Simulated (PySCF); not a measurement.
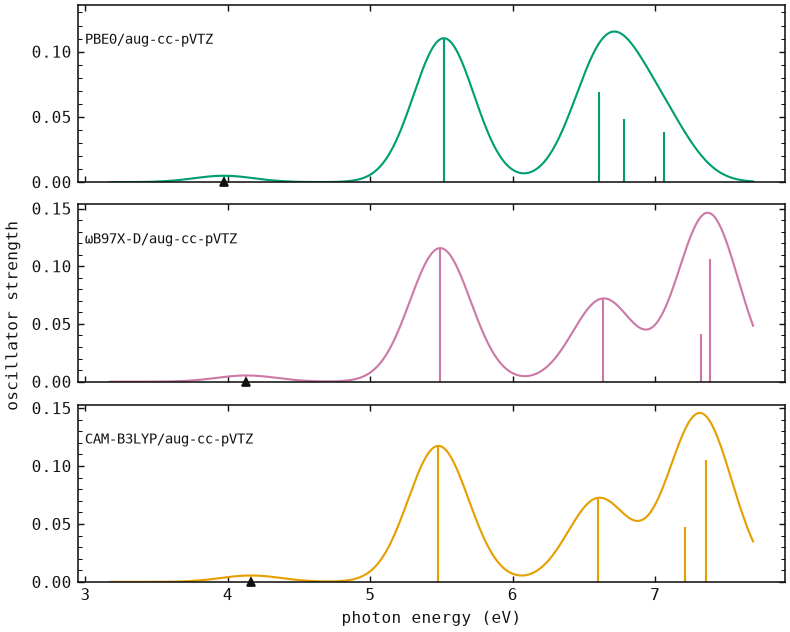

Vertical TDDFT spectra of C₄H₄N₂ (pyrazine), SMILES c1cnccn1 at one geometry and several levels (PySCF, at a PBE0-D3(BJ)/def2-TZVP geometry (no frequency check)); sticks with Gaussians of 1/e half-width 0.30 eV, the triangle marks S1, which has the same leading orbital pair at all these levels. Only the lowest states were computed, so the high end is incomplete. States within 0.01 eV of each other are merged, with their strengths summed. The highest state may be half of a pair whose partner wasn't computed.

Question: How far does S1 move with the level of theory?

Answer: From lowest to highest: PBE0/aug-cc-pVTZ 3.97 eV, ωB97X-D/aug-cc-pVTZ 4.13 eV, CAM-B3LYP/aug-cc-pVTZ 4.16 eV; a spread of 0.19 eV.

Caveats, for all or some of the runs: core orbitals are frozen in the response.

Wall time of the runs with 10 atoms in the input: TDDFT PBE0/aug-cc-pVTZ, 20 s; TDDFT CAM-B3LYP/aug-cc-pVTZ, 22 s; TDDFT wB97X-D/aug-cc-pVTZ, 50 s. They ran on 2 threads of AMD EPYC 9R45. Each time covers all that its run computed. The hosts were shared with other jobs.
